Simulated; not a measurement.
# r2SCAN0/def2-SVPD run of S2F2 (Thio-thionyl fluoride)

What is the electronic atomisation energy of S2F2 (Thio-thionyl fluoride) at r2SCAN0/def2-SVPD? 

The calculation is run with an electronic-structure code.

33 further runs of the same task are left out: 33 set aside as unsound or not needed.

## 1. The structure to begin with

S2F2: 4 atoms, total charge 0, spin state singlet. As SMILES, `FS(F)=S`. The coordinates come from a PBE0-D4/def2-TZVP relaxation.

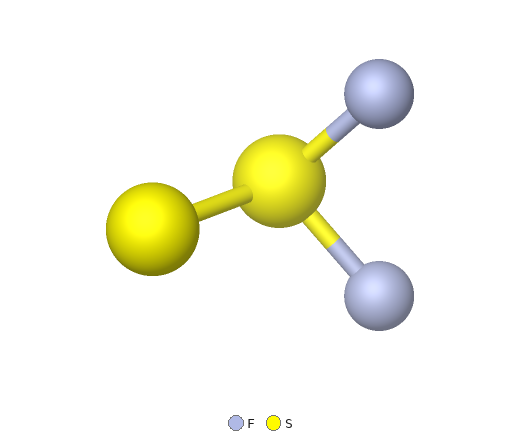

Viewed from a chosen angle; fluorine light blue, sulfur yellow.

## 2. The energy at r2SCAN0/def2-SVPD

The input, molecule.yaml:

```yaml
crystal:
  periodic: [false, false, false]
  atoms:
    - symbol: F
      position_ang: [0.734930, 0.336790, 1.199050]
    - symbol: S
      position_ang: [-0.480890, -0.090070, 0.240730]
    - symbol: F
      position_ang: [0.313460, -1.382440, -0.286190]
    - symbol: S
      position_ang: [-0.567510, 1.135710, -1.153590]
basis:
  gaussian:
    orbitals: def2-SVPD
hamiltonian:
  xc: {name: r2SCAN0}
accuracy: high
output: {orbitals: {seedname: orbitals}}
```

Run with:

```bash
dft run molecule.yaml --threads 1 --pin off --max-ram 3480MiB --events-out events.jsonl --progress --plain --runs-dir runs
```

Output:

```text
Warning: RAYON_NUM_THREADS=1 ignored (pool sized by the plan → 1); use --threads N
Functional definition: r2SCAN0
  name "r2SCAN0"
  parameter a = 0.25
  parameter k0 = 0.174
  parameter k1 = 0.065
  parameter a1 = 4.9479
  exchange = (1 - a)*r2scan_x(k0 = k0, k1 = k1, a1 = a1) + a*exact_x
  correlation = r2scan_c
1885 factors; integrals over basis functions are off by at most 3.1e-9 eV
mean field evaluation 1: about -27084.6907 eV, gradient 4.0e1 eV
mean field evaluation 2: about -27080.3438 eV, gradient 6.3e1 eV
mean field evaluation 4: about -27087.5279 eV, gradient 2.9e0 eV
mean field evaluation 8: about -27087.8029 eV, gradient 2.8e-1 eV
mean field evaluation 16: about -27087.8031 eV, gradient 3.6e-5 eV
mean field -27087.80312542 eV, -995.4584040867 hartree, gradient 3.2e-8 eV, S^2 0.000000; 0 other end points of the search recorded, 0 dependent functions left out
reference -27087.80312621 eV, -995.4584041158 hartree; 25, 25 occupied and 75, 75 virtual orbitals, 1885 factors
Total energy: -27087.80312621 eV, -995.4584041158 hartree
```

It took 12 s on 1 thread of Arm Neoverse V2, shared host; peak memory 0.37 GiB.

## 3. The F atom

The input, job.yaml:

```yaml
crystal:
  periodic: [false, false, false]
  atoms:
    - {symbol: F, position_ang: [0.000000, 0.000000, 0.000000]}
basis:
  gaussian:
    orbitals: def2-SVPD
magnetization:
  spin_polarized: true
  initial_magnetization: 1
hamiltonian:
  xc: {name: r2SCAN0}
accuracy: high
```

Run with:

```bash
dft run job.yaml --threads 1 --pin off --max-ram 3480MiB --events-out events.jsonl --progress --plain --runs-dir runs
```

Output:

```text
Warning: RAYON_NUM_THREADS=1 ignored (pool sized by the plan → 1); use --threads N
Functional definition: r2SCAN0
  name "r2SCAN0"
  parameter a = 0.25
  parameter k0 = 0.174
  parameter k1 = 0.065
  parameter a1 = 4.9479
  exchange = (1 - a)*r2scan_x(k0 = k0, k1 = k1, a1 = a1) + a*exact_x
  correlation = r2scan_c
194 factors; integrals over basis functions are off by at most 1.8e-9 eV
mean field evaluation 1: about -2710.2130 eV, gradient 5.3e0 eV
mean field evaluation 2: about -2710.2900 eV, gradient 1.5e0 eV
mean field evaluation 4: about -2710.2976 eV, gradient 3.9e-2 eV
mean field evaluation 8: about -2710.2986 eV, gradient 9.4e-4 eV
mean field -2710.29855098 eV, -99.6016346423 hartree, gradient 3.7e-8 eV, S^2 0.752385; 0 other end points of the search recorded, 0 dependent functions left out
reference -2710.29855339 eV, -99.6016347308 hartree; 5, 4 occupied and 18, 19 virtual orbitals, 194 factors
Total energy: -2710.29855339 eV, -99.6016347308 hartree
```

Run time: 0.84 s. Hardware: 1 thread of Arm Neoverse V2, shared host; peak memory 0.1 GiB.

## 4. The S atom, same level

The input, run.yaml:

```yaml
crystal:
  periodic: [false, false, false]
  atoms:
    - {symbol: S, position_ang: [0.000000, 0.000000, 0.000000]}
basis:
  gaussian:
    orbitals: def2-SVPD
magnetization:
  spin_polarized: true
  initial_magnetization: 2
hamiltonian:
  xc: {name: r2SCAN0}
accuracy: high
```

Run with:

```bash
dft run run.yaml --threads 1 --pin off --max-ram 3480MiB --events-out events.jsonl --progress --plain --runs-dir runs
```

Output:

```text
Warning: RAYON_NUM_THREADS=1 ignored (pool sized by the plan → 1); use --threads N
Functional definition: r2SCAN0
  name "r2SCAN0"
  parameter a = 0.25
  parameter k0 = 0.174
  parameter k1 = 0.065
  parameter a1 = 4.9479
  exchange = (1 - a)*r2scan_x(k0 = k0, k1 = k1, a1 = a1) + a*exact_x
  correlation = r2scan_c
212 factors; integrals over basis functions are off by at most 3.4e-9 eV
mean field evaluation 1: about -10828.7923 eV, gradient 3.3e0 eV
mean field evaluation 2: about -10828.8755 eV, gradient 9.3e-1 eV
mean field evaluation 4: about -10828.8819 eV, gradient 3.5e-1 eV
mean field evaluation 8: about -10828.8828 eV, gradient 6.6e-4 eV
mean field evaluation 16: about -10828.8828 eV, gradient 2.0e-7 eV
mean field -10828.88279001 eV, -397.9541024526 hartree, gradient 4.3e-8 eV, S^2 2.005804; 0 other end points of the search recorded, 0 dependent functions left out
reference -10828.88279837 eV, -397.9541027598 hartree; 9, 7 occupied and 18, 20 virtual orbitals, 212 factors
Total energy: -10828.88279837 eV, -397.9541027598 hartree
```

Wall time 1.8 s (1 thread of Arm Neoverse V2, shared host); peak memory 0.13 GiB.

## 5. Outcome

At r2SCAN0/def2-SVPD:

```
                     quantity          value
       molecule: total energy  -995.45840 Eh
        molecule: HOMO energy       -8.47 eV
        molecule: LUMO energy       -2.32 eV
      molecule: HOMO–LUMO gap        6.15 eV
         F atom: total energy   -99.60163 Eh
                 F atom: ⟨S²⟩          0.752
         S atom: total energy  -397.95410 Eh
                 S atom: ⟨S²⟩          2.006
electronic atomisation energy       9.440 eV
```

Taking the molecule apart into free atoms costs 9.44 eV (218 kcal/mol), before zero-point energy and without spin-orbit coupling.
